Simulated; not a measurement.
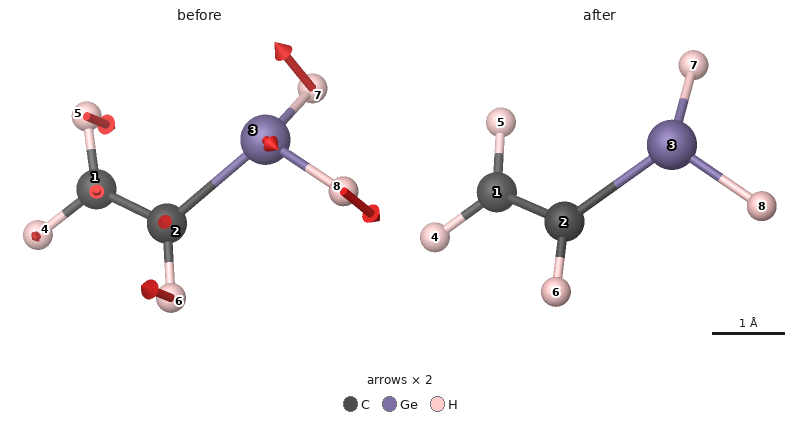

The structure of C₂H₅Ge (multiplicity 2) (coarse preliminary run) before (left) and after (right) a relaxation, at one scale. The red arrows give the displacements, magnified 2 times.

The picture is a ball-and-stick view, seen at a tilt.

The start comes from a force field.

Computed with an electronic-structure code, UKS PBE-D4/def2-SVP.

Input file:
```yaml
crystal:
  periodic: [false, false, false]
  atoms:
    - {symbol: C, position_ang: [-0.532400, 1.136900, -0.473200]}
    - {symbol: C, position_ang: [-0.584300, 0.001900, 0.138200]}
    - {symbol: Ge, position_ang: [1.038400, -0.823400, 0.656600]}
    - {symbol: H, position_ang: [-1.445000, 1.650700, -0.784100]}
    - {symbol: H, position_ang: [0.352100, 1.687400, -0.722900]}
    - {symbol: H, position_ang: [-1.519000, -0.481300, 0.350800]}
    - {symbol: H, position_ang: [1.975900, -1.069200, -0.579000]}
    - {symbol: H, position_ang: [0.806400, -2.160200, 1.357700]}
basis:
  gaussian: {orbitals: def2-SVP}
magnetization: {spin_polarized: true, initial_magnetization: 1}
hamiltonian: {xc: pbe, dispersion: d4}
relax: {f_tol: 0.03, max_steps: 200}
```

Question: Describe what moved and what it gained.

Answer: H7 moves most after the best rigid fit: 0.51 Å. By element the largest moves are H 0.51 Å, Ge 0.15 Å, C 0.11 Å. Some distances before and after: C1–C2 1.290 → 1.354 Å, C2–Ge3 1.893 → 1.931 Å, C1–H5 1.071 → 1.104 Å, C2–H6 1.073 → 1.105 Å. Bond angles that change, for instance: C1–C2–Ge3 118.6° → 124.1°, C2–C1–H5 126.6° → 121.9°, H4–C1–H5 112.4° → 116.2°. Among other motions, groups turn about C2–Ge3 by about 35°. The energy falls by 0.296 eV in 7 geometry steps. The largest force component goes from 3 to 0.024 eV/Å.

Run time: a run of the calculation behind this (8 atoms in its input) needed 5.5 s of wall time on 4 threads of Intel Xeon 6975P-C. The command was `dft run in.yaml --threads 4 --pin off --events-out ev --progress --plain --max-ram 10444MiB`. The host was shared, so the time is rough. The program was a development build.
